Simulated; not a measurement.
**Band gap of SiGeH2 (chair-type functionalised monolayer) from density functionals to GW**

Wanted: a ladder of band gaps for SiGeH2 (chair-type functionalised monolayer), cheapest first.

Main program and level: unnamed code; density functionals, hybrids and G0W0, plane waves, PAW.

## 1. Starting point

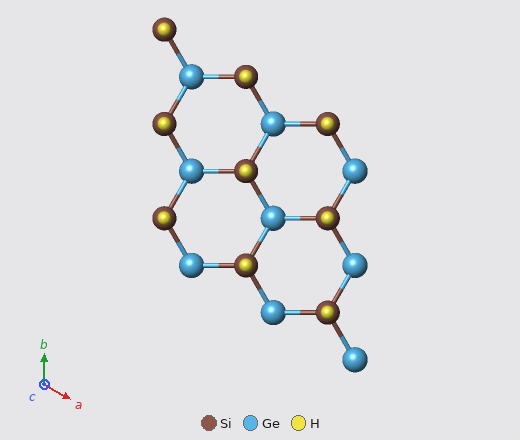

Start, viewed from above; silicon brown, germanium blue, hydrogen yellow. 3×3×1 cells are drawn.

The cell holds 4 atoms: 1 Si, 1 Ge and 2 H. Cell: a = 3.973 Å, b = 3.973 Å, c = 30.700 Å, α = 90.0°, β = 90.0°, γ = 120.0°. Vacuum lies along c.

The structure was relaxed with PBE. The runs that relaxed it are not among those shown. The Coulomb interaction is cut off across the vacuum.

## 2. PBE on the 6×6×1 mesh

The cheap functional maps the bands first; the places of the edges decide which points the dearer methods must see.

This step: DFT, PBE, plane waves, PAW; PAW set soft_1.

input.yaml reads:

```yaml
crystal:
  lattice:
    - [3.9728191049, 0.0, 0.0]
    - [-1.9864095525, 3.4405622695, 0.0]
    - [0.0, 0.0, 30.7]
  atoms:
    - { symbol: Si, position: [0.3333333333, 0.6666666667, 0.5125844937] }
    - { symbol: Ge, position: [0.6666666667, 0.3333333333, 0.4890252892] }
    - { symbol: H, position: [0.3333333333, 0.6666666667, 0.5614593608] }
    - { symbol: H, position: [0.6666666667, 0.3333333333, 0.4385406392] }
  periodic: [true, true, false]
kpoints:
  mp_grid: { grid: [6, 6, 1] }
  band_path:
    path:
      - [0, 0, 0]
      - [0.5, 0, 0]
      - [0.3333333333333, 0.3333333333333, 0]
      - [0, 0, 0]
    npoints: 10
hamiltonian:
  xc: pbe
  pseudopotentials: { kind: paw, paw: { folder: soft_1 } }
scf:
  occupations: { method: fermi_dirac, width: 0.02 }
  n_extra_bands: 5
output:
  eigenvalues: true
  write_density: true
  write_potential: true
  elf: true
  volumetric_format: npy
```

Command:

```sh
$ dft run input.yaml --threads 4 --pin off --max-ram 17510MiB --backend cpu --events-out ev --progress --plain --runs-dir out
```

Numbers of over 12 decimals in the logs are rounded to 6 here.

What it wrote:

```text
scf.n_extra_bands = 5 over 10 filled bands (N_el = 20.0): the run solves 15 bands
Engine: dft, x86_64-unknown-linux-gnu
Pseudopotentials: kind: paw
Pseudopotential: Si, paw, valence charge 4, recommended cutoff 420 eV (normal), soft_1/Si.paw
Pseudopotential: Ge, paw, valence charge 14, recommended cutoff 420 eV (normal), soft_1/Ge.paw
Pseudopotential: H, paw, valence charge 1, recommended cutoff 420 eV (normal), soft_1/H.paw
Functional definition: PBE
  parameter kappa = 0.804
  parameter beta = 0.066725
  exchange = pbe_x(kappa = kappa, mu = beta*pi^2/3)
  correlation = pbe_c(beta = beta)
Crystal: 4 atoms, lattice volume = 419.630 Å³
Basis set: ecut = 420 eV, 8251 PW (Γ)
Bands: 15, of which v1, the nominal top of the filled ones, is band 10 counted from 1 (9 counted from 0)
Symmetry: 6 space group operations
Space group: P3m1 (ITA 156), of the structure as read, at distance tolerance 7.5e-5 Å
k-points: 7 of 36 (time reversal used)
Non-local potential: Si, projectors of the file, l = 0: 2, l = 1: 2, l = 2: 1
Non-local potential: Ge, projectors of the file, l = 0: 2, l = 1: 2, l = 2: 3, l = 3: 1
Non-local potential: H, projectors of the file, l = 0: 2, l = 1: 1
PAW form: soft (Blöchl's): semilocal exchange-correlation on the pseudo side does not see the compensation charge
PAW one-centre angular grid: Si, 110 points (default); XC on 64 Gauss nodes
PAW one-centre angular grid: Ge, 590 points (default); XC on 64 Gauss nodes
PAW one-centre angular grid: H, 110 points (default); XC on 64 Gauss nodes
Initial density: superposition of atomic densities (neutral atoms: chi_scale 0, normalization atom)
Initial wavefunctions: pseudopotential atomic-orbital guess
Functional: x = pbe(κ = 0.804, μ = 0.219515), c = pbe(β = 0.066725)
SCF iter   1: F=—  HF=-4962.890571 eV  |F-HF|=—  |Δ(HF+E_count)|=         —  Δρ=2.40e-2  dr2=2.11e0  ethr=3.10e-3  ⟨swp⟩=11.6  Hψ=966  notcnv=0
preconditioner: auto → none  [insulator: Δε(μ)=1.937 eV  Ē_g=9.938 eV  σ=0.020 eV  W_gap=1.00  n_scr=16 (ndim 8)  ℏωp=5.7 eV  f_vac=0.780  D(μ)=0.00/eV (n_scr^D=0)  ε∞_Penn≈1.3]
SCF iter   2: F=—  HF=-4962.317121 eV  |F-HF|=—  |Δ(HF+E_count)|=   5.73e-1  Δρ=9.29e-3  dr2=3.07e-1  ethr=3.10e-3  ⟨swp⟩=3.1  Hψ=238  notcnv=0  defer=7
SCF iter   3: F=—  HF=-4962.257807 eV  |F-HF|=—  |Δ(HF+E_count)|=   5.93e-2  Δρ=1.87e-3  dr2=7.98e-2  ethr=1.53e-3  ⟨swp⟩=3.6  Hψ=212  notcnv=0  defer=7
SCF iter   4: F=—  HF=-4962.244722 eV  |F-HF|=—  |Δ(HF+E_count)|=   1.31e-2  Δρ=1.08e-3  dr2=1.44e-2  ethr=3.99e-4  ⟨swp⟩=4.0  Hψ=215  notcnv=0  defer=7
SCF iter   5: F=—  HF=-4962.242258 eV  |F-HF|=—  |Δ(HF+E_count)|=   2.46e-3  Δρ=4.45e-4  dr2=6.34e-4  ethr=7.18e-5  ⟨swp⟩=3.4  Hψ=195  notcnv=0  defer=7
SCF iter   6: F=—  HF=-4962.242288 eV  |F-HF|=—  |Δ(HF+E_count)|=   3.04e-5  Δρ=7.92e-5  dr2=1.44e-5  ethr=3.17e-6  ⟨swp⟩=3.1  Hψ=203  notcnv=0  defer=7
SCF iter   7: F=—  HF=-4962.242318 eV  |F-HF|=—  |Δ(HF+E_count)|=   2.97e-5  Δρ=2.20e-5  dr2=1.32e-6  ethr=7.22e-8  ⟨swp⟩=2.0  Hψ=172  notcnv=0  defer=7
SCF iter   8: F=-4962.242318 eV  HF=-4962.242318 eV  |F-HF|=1.31e-8  |Δ(HF+E_count)|=   4.69e-7  Δρ=4.27e-6  dr2=8.11e-8  ethr=5.00e-10  ⟨swp⟩=14.3  Hψ=705  notcnv=0
SCF 1 converged in 8 iterations: F = -4962.242318 eV  dr2 = 8.11e-8
[...]
NSCF: frozen V_eff on 31 k-points
WARN: The output density's exchange-correlation potential varies sharply where the density is thin. Do not read a vacuum level from v_tot or v_xc, or from such a field of the output density. On a cell that repeats whose density bears no net charge and no dipole along the vacuum's axis use v_es (v_loc + v_h of the components); under efield.dipole_correction with no amplitude use v_es + v_field, which holds any externa [...]
SCF converged after 8 iterations
Free energy (F): -4962.242318 eV
Harris-Foulkes:  -4962.242318 eV  (|F-HF|=1.31e-8)
Internal energy: -4962.242318 eV  (E = F + TS)
E sigma→0 (E₀):  -4962.242318 eV
Fermi energy:    -4.147831 eV
--- Per-component energies (eV) ---
  E_band       = -383.623453
  E_kinetic    = 158.703880
  E_local      = -20404.773512  (includes V_loc(G=0)·N_el)
  E_nonlocal   = 242.688756
  E_hartree    = 10025.386793
  E_xc         = -144.628222
  E_vxc        = -134.091266  (∫ρ·V_xc dr)
  E_paw        = -2527.399488  (= ΣΔE_a)
  E_vpaw       = -296.933706  (= ΣTr[D̂ρ^β])
  E_aug_tail   = -0.001864  (compensation charges beyond the density's cutoff)
  E_ewald      = 7687.781339
  E_smearing   = -0.000000  (= −TS)
  E_closure    = 0.000000  (closes the sum)
  Σ components = -4962.242318   (vs F -4962.242318, Δ=0.00e0)
--- Band table (eV; the first three rows and the last of 7) ---
  k-point 0: bands = [... 6 lower, -10.9944, -7.5102, -5.0521, -5.0521, -3.2574, -1.0955 (-1.0955°), -1.0178, -1.0178, ... 1 higher]
  k-point 1: bands = [... 6 lower, -10.9860, -7.5323, -6.8911, -5.5568, -2.3327, -0.9056 (-0.9055°), -0.6387 (-0.6387°), -0.0532, ... 1 higher]
  k-point 2: bands = [... 6 lower, -11.4157, -8.4338, -7.6215, -6.2499, -2.7956, -0.7461, -0.3492 (-0.3491°), 0.7241, ... 1 higher]
  k-point 6: bands = [... 6 lower, -12.5898, -8.3111, -8.0960, -7.9758, -0.8190, -0.4711, -0.1949, 1.6854, ... 1 higher]
  ° read free of the cell's end (the report's vacuum.weakly_bound_levels)
```

Wall time 1.5 s (4 threads of AMD EPYC 9R45, shared host); peak memory 0.61 GiB; 5.2 s of CPU time.

Numbers from this step:

| Quantity | Value |
| --- | --- |
| filled bands | 10 |
| gap | 1.795 eV |
| valence top at | Γ |
| conduction bottom at | Γ |
| least direct gap | 1.795 eV |
| cell height | 30.7 Å |
| thickness between outer atoms | 3.774 Å |
| ionisation potential (top face) | 5.035 eV |
| electron affinity (top face) | 3.240 eV |

The gap is direct, at Γ.

## 3. PBE+SOC on the 6×6×1 mesh

The many-body steps leave out spin-orbit coupling, so its effect is taken from a two-component run, with twice the bands.

This step: DFT, PBE with spin-orbit coupling, plane waves, PAW; PAW set soft_1.

input.yaml, the sections that differ from step 2:

```yaml
hamiltonian:
  xc: pbe
  pseudopotentials: { kind: paw_fr, paw: { folder: soft_1 } }
scf:
  occupations: { method: fixed }
  n_extra_bands: 10
magnetization:
  noncollinear: true
  spin_orbit: true
output:
  eigenvalues: true
# crystal, kpoints: as in step 2
```

What it wrote:

```text
[...]
non-collinear run that drives no moment, with spin-orbit: no starting moment large enough to seed its density (crystal.atoms[].spin), no starting occupations that ask for one, no magnetisation constraint and no magnetic field, so the semilocal B_xc is pinned to zero
Crystal: 4 atoms, lattice volume = 419.630 Å³
Basis set: ecut = 420 eV, 8251 PW (Γ)
Bands: 30, of which v1, the nominal top of the filled ones, is band 20 counted from 1 (19 counted from 0)
Symmetry: 6 space group operations + 6 with time reversal
[...]
k-points: 7 of 36 (time reversal used)
Projection manifold: j_resolved (fully-relativistic pseudo-atomic orbitals)
[...]
site 0: m = (+0.0000, +0.0000, +0.0000) μB, |m| = 0.0000 μB  (R = 0.62 Å)
  site 1: m = (+0.0000, +0.0000, +0.0000) μB, |m| = 0.0000 μB  (R = 0.64 Å)
  site 2: m = (+0.0000, +0.0000, +0.0000) μB, |m| = 0.0000 μB  (R = 0.62 Å)
  site 3: m = (+0.0000, +0.0000, +0.0000) μB, |m| = 0.0000 μB  (R = 0.64 Å)
Free energy (F): -4962.343537 eV
[...]
Internal energy: -4962.343537 eV  (E = F + TS)
E sigma→0 (E₀):  -4962.343537 eV
Fermi energy:    -4.997012 eV
[...]
--- Band table (eV; the first three rows and the last of 7) ---
  k-point 0: bands = [... 16 lower, -5.1093, -5.1093, -4.9970, -4.9970, -3.2570, -3.2570, -1.1037 (-1.1037°), -1.1037 (-1.1037°), ... 6 higher]
  k-point 1: bands = [... 16 lower, -6.9103, -6.8737, -5.5575, -5.5555, -2.3377, -2.3283, -0.9172 (-0.9171°), -0.8955 (-0.8955°), ... 6 higher]
  k-point 2: bands = [... 16 lower, -7.6288, -7.6161, -6.2502, -6.2495, -2.7969, -2.7938, -0.7486, -0.7439, ... 6 higher]
  k-point 6: bands = [... 16 lower, -8.1139, -8.0838, -7.9732, -7.9679, -0.8293, -0.8089, -0.4725, -0.4694, ... 6 higher]
  ° read free of the cell's end (the report's vacuum.weakly_bound_levels)
[key lines of the parts left out:]
SCF converged after 8 iterations
Magnetization: |M| = 0.0000 μB,  M = (+0.0000, +0.0000, +0.0000) μB
```

Elapsed: 7.2 s, on 4 threads; peak memory 1.3 GiB.

This step gave:

```
filled bands                    : 20
gap                             : 1.740 eV
valence top at                  : Γ
conduction bottom at            : Γ
least direct gap                : 1.740 eV
cell height                     : 30.7 Å
thickness between outer atoms   : 3.774 Å
ionisation potential (top face) : 4.980 eV
electron affinity (top face)    : 3.240 eV
```

The gap stands −0.05 eV against PBE.

## 4. HSE06 on the 3×3×1 mesh

HSE06 mixes in a quarter of exact exchange at short range. Exchange couples all pairs of k points, which makes a full band path dear, so levels are read on the mesh and at chosen points.

This step: DFT, HSE06, plane waves, PAW; PAW set soft_1.

input.yaml, the sections that differ from step 3:

```yaml
kpoints:
  mp_grid: { grid: [3, 3, 1] }
  band_path:
    path: [[0.0, 0.0, 0.0], [0.5, 0.0, 0.0], [0.3333333333, 0.3333333333, 0.0]]
    npoints: 1
hamiltonian:
  xc: hse06
  pseudopotentials: { kind: paw, paw: { folder: soft_1 } }
scf:
  occupations: { method: fixed }
  n_extra_bands: 5
  convergence: { dr2_threshold: 1.0e-10 }
# crystal, output: as in step 3
# magnetization: removed
```

What it wrote:

```text
[...]
davidson cushion auto → on  (no smearing: the cushion is to keep the highest requested band from converging to the state above it; pin scf.eigensolver.cushion to override)
Crystal: 4 atoms, lattice volume = 419.630 Å³
Basis set: ecut = 420 eV, 8251 PW (Γ)
Bands: 15, of which v1, the nominal top of the filled ones, is band 10 counted from 1 (9 counted from 0)
Symmetry: 6 space group operations
[...]
k-points: 3 of 9 (time reversal used)
[...]
Internal energy: -4963.393992 eV  (E = F + TS)
E sigma→0 (E₀):  -4963.393992 eV
Fermi energy:    -5.474808 eV
[...]
--- Band table (eV) ---
  k-point 0: bands = [... 6 lower, -12.0295, -8.2346, -5.4748, -5.4748, -2.7955, -0.7960, -0.5174, -0.5174, ... 1 higher]
  k-point 1: bands = [... 6 lower, -12.4608, -9.1488, -8.3515, -6.7593, -2.4017, -0.3538, 0.1331, 0.9115, ... 1 higher]
  k-point 2: bands = [... 6 lower, -13.7923, -8.9416, -8.8644, -8.7121, -0.4276, 0.0407, 0.2812, 2.4058, ... 1 higher]
  the weakly bound empty levels are not read free of the cell's end (exact_exchange)
[key lines of the parts left out:]
Free energy (F): -4963.393992 eV
```

Run time: 7.1 s. Hardware: 4 threads; peak memory 1 GiB; 23 s of CPU time.

Numbers from this step:

```yaml
gap: 2.679 eV
valence_top_at: Γ
conduction_bottom_at: Γ
least_direct_gap: 2.679 eV
ionisation_potential_top_face: 5.453 eV
electron_affinity_top_face: 2.774 eV
```

The gap stands +0.88 eV against PBE.

## 5. PBE0 on the 3×3×1 mesh

PBE0 differs from HSE06 by long-range exchange, so the pair shows what that tail is worth.

This step: DFT, PBE0, plane waves, PAW; PAW set soft_1.

input.yaml: that of step 4 with these lines changed.

```diff
@@ -17,3 +17,3 @@
 hamiltonian:
-  xc: hse06
+  xc: pbe0
   pseudopotentials: { kind: paw, paw: { folder: soft_1 } }
@@ -22,3 +22,2 @@
   n_extra_bands: 5
-  convergence: { dr2_threshold: 1.0e-10 }
 output:
```

What it wrote:

```text
[...]
Crystal: 4 atoms, lattice volume = 419.630 Å³
Basis set: ecut = 420 eV, 8251 PW (Γ)
Bands: 15, of which v1, the nominal top of the filled ones, is band 10 counted from 1 (9 counted from 0)
Symmetry: 6 space group operations
[...]
k-points: 3 of 9 (time reversal used)
[...]
Internal energy: -4963.587717 eV  (E = F + TS)
E sigma→0 (E₀):  -4963.587717 eV
Fermi energy:    -5.843764 eV
[...]
--- Band table (eV) ---
  k-point 0: bands = [... 6 lower, -12.4558, -8.6263, -5.8438, -5.8438, -2.4406, -0.5154, -0.1488, -0.1488, ... 1 higher]
  k-point 1: bands = [... 6 lower, -12.8843, -9.5505, -8.7438, -7.1396, -2.0472, -0.0007, 0.4895, 1.1612, ... 1 higher]
  k-point 2: bands = [... 6 lower, -14.2227, -9.3355, -9.2641, -9.1085, -0.0647, 0.4104, 0.6524, 2.7597, ... 1 higher]
  the weakly bound empty levels are not read free of the cell's end (exact_exchange)
[key lines of the parts left out:]
Free energy (F): -4963.587717 eV
```

Elapsed: 7 s, on 4 threads; peak memory 1 GiB; 23 s of CPU time.

Numbers from this step:

| Item | Value |
| --- | --- |
| gap | 3.403 eV |
| valence top at | Γ |
| conduction bottom at | Γ |
| least direct gap | 3.403 eV |
| ionisation potential (top face) | 5.822 eV |
| electron affinity (top face) | 2.419 eV |

The gap stands +1.61 eV against PBE.

[end of part 1 of 2]

[Paths, hosts, dates, memory and timing lines, banners, echoed tables and standing remarks are left out of the program output.]

[Logs are printed without paths, hosts, clocks, repeated set-up lines and the standing remarks that a program may print on its own settings, such as how far it seeks lower states.]

[Runs of the session that timed out or met a known fault of the program may be left out.]

[Cells called generated may have been cut or substituted from an entry of the Crystallography Open Database or the Materials Project.]

[Hosts, paths, dates, database ids (printed as entryN), source tags and the programs' standing remarks are cut or masked in the printed files.]
